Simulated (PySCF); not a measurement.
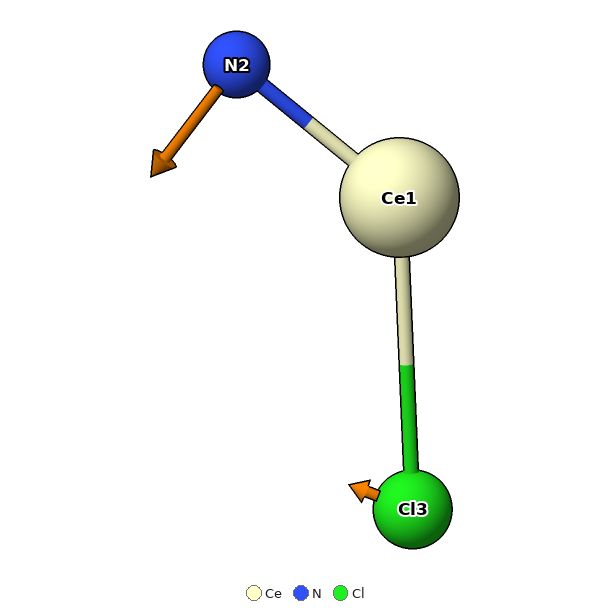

The arrows show one normal mode. The species is neutral and a spin singlet. Harmonic vibrations computed with RKS-based B3LYP, Ce def2-SVP with ECP28, N def2-SVP, Cl def2-SVP; scalar-relativistic core potentials; density fitting (PySCF 2.14.0) at a stationary point of the same level.

> What kind of motion is it?

Mostly Cl–Ce–N bending.

> Estimate its harmonic wavenumber.

70 cm⁻¹, symmetry a' in Cs, infrared intensity 47 km/mol; it is mode 1 of 3 counted from the lowest.

The search tried a few shapes and spins; others may lie lower.

Timing: the PySCF run behind this (3 atoms in its input) needed 90 s of wall time on 2 threads of Arm Neoverse V2. The host was shared with other jobs, which can slow a run.
